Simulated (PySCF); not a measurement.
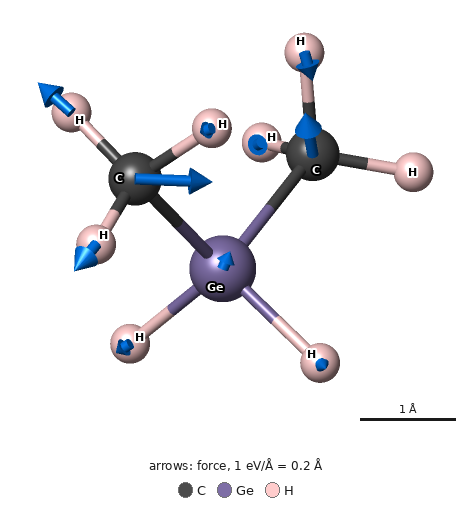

Starting geometry of C2H8Ge with the computed forces as blue arrows. A ball-and-stick model, seen from a free direction.

The start comes from GFN2-xTB. Its atoms were then displaced at random by about 0.03 Å.

All numbers below come from PBE0-D3(BJ)/def2-SVP geometry optimisation, gas phase in PySCF 2.14.0, density-fitted response routines. 

**What follows when this structure is relaxed?**

It isn't relaxed: the largest force vector, on a C atom, is 4.14 eV/Å. The final displacements have little in common with the starting forces (cosine between the two patterns 0.09). Over 12 geometry steps the energy falls by 10.2 kcal/mol. An H atom moves most after the best rigid fit: 0.81 Å. Largest moves by element: H 0.81 Å, C 0.11 Å, Ge 0.11 Å. Some distances before and after: C–H 1.164 → 1.100 Å, C–H 1.044 → 1.100 Å, C–Ge 2.009 → 1.954 Å, Ge–H 1.494 → 1.545 Å. Bond angles that change, for instance: H–C–H 100.6° → 108.4°, Ge–C–H 118.3° → 110.7°, H–C–H 114.8° → 108.4°. Among other motions, groups turn about C–Ge by about 50°. The run took 50 s on 1 thread of Intel(R) Xeon(R) Platinum 8259CL CPU @ 2.50GHz, on a shared host.
